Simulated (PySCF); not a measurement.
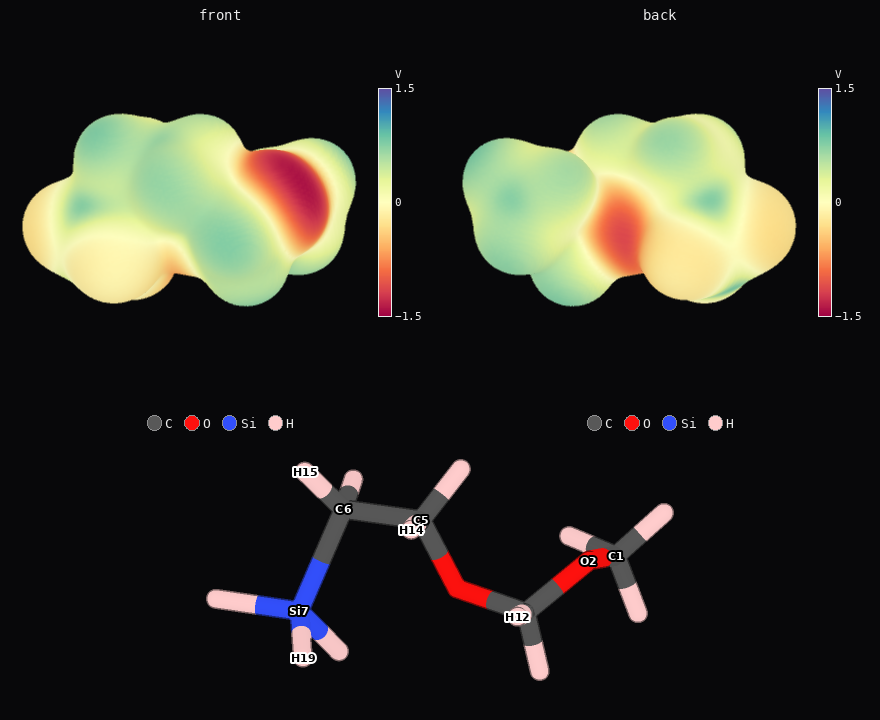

The picture shows: C₄H₁₂O₂Si. The electrostatic potential painted on the density surface at 0.002 e/bohr³, seen from the front and from behind; red is negative and blue positive. The bare structure is drawn below in the same view.

Geometry: GFN2-xTB.

These are results of PBE0/pcSseg-1, SCF density, gas phase, non-relativistic in PySCF 2.14.0, not measurements.

Input

```
{"job": {"kind": "nmr", "xc": "PBE0", "basis": "pcSseg-1"}, "charge": 0, "multiplicity": 1}
C      2.852993    -0.495450     0.028099
O      2.178761     0.272210     1.004467
C      0.926172    -0.235150     1.344244
O     -0.002148    -0.187161     0.309978
C     -0.410281     1.120976    -0.062124
C     -1.518344     0.952414    -1.082150
Si    -2.576371    -0.543850    -0.559377
H      2.273025    -0.559455    -0.897326
H      3.795634     0.012558    -0.162036
H      3.044362    -1.509056     0.398650
H      0.992358    -1.297302     1.628413
H      0.594929     0.367302     2.204547
H      0.446323     1.688195    -0.450359
H     -0.785359     1.643040     0.830790
H     -2.100370     1.869982    -1.144173
H     -1.089665     0.776427    -2.067940
H     -3.827845    -0.465105    -1.326295
H     -1.907348    -1.802532    -0.870215
H     -2.896628    -0.445151     0.865347
```

Run with:

```sh
OMP_NUM_THREADS=1 python probes_run.py task.json out
```

### Which sites attract a positive test charge, and which a negative one?

A positive charge is drawn to the negative regions and a negative charge to the positive ones. The most negative region (about −1.4 V) lies over O2, the most positive (about +0.8 V) over the C, H and Si atoms. O2 is a likely acceptor of a hydrogen bond.

### How polar is the molecule by this calculation?

Its dipole moment is 0.91 D.

The PBE0/pcSseg-1 NMR shielding run behind this (19 atoms in its input) needed 47 s of wall time on one thread of Arm Neoverse V2, with a peak memory of 0.83 GiB. The host was shared with other jobs.
